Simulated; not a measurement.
# 1T-GeSe₂ bilayer: how its atoms lie

1T-GeSe₂ bilayer; a = 3.593 Å in the plane. Cell and atoms were relaxed with PBE with D3(BJ) dispersion.

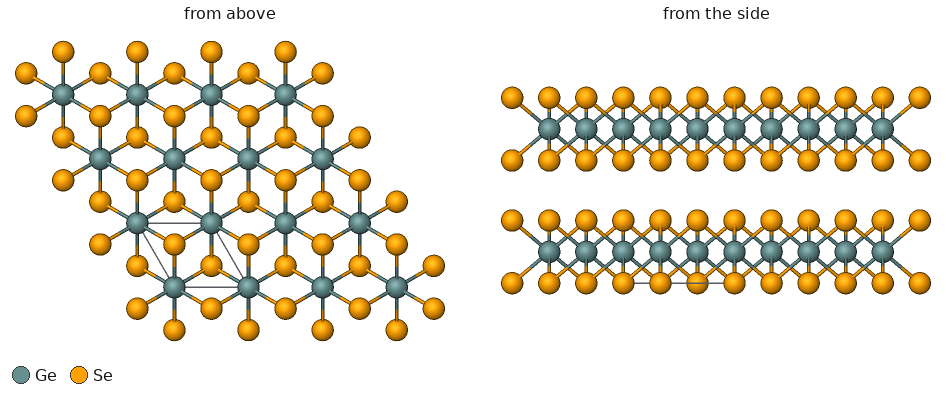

Two layers lie on one another. The gap between them, from the highest nuclei of one to the lowest of the next, measures 2.91 Å, and no bonds cross it. The closest atoms on its two sides are 3.57 Å apart. Each Ge has six Se neighbours, 2.57 Å away, at the corners of an octahedron. Seen from above, the upper and lower neighbours of Ge show at different places, turned by about 60°, which tells the octahedron from a prism.

Measured cost: 78 s on 4 threads of Arm Neoverse V2, shared host (cell relaxation, PBE-D3(BJ), GeSe2, 6 atoms, k-mesh 12×12×1, cutoff 420 eV).
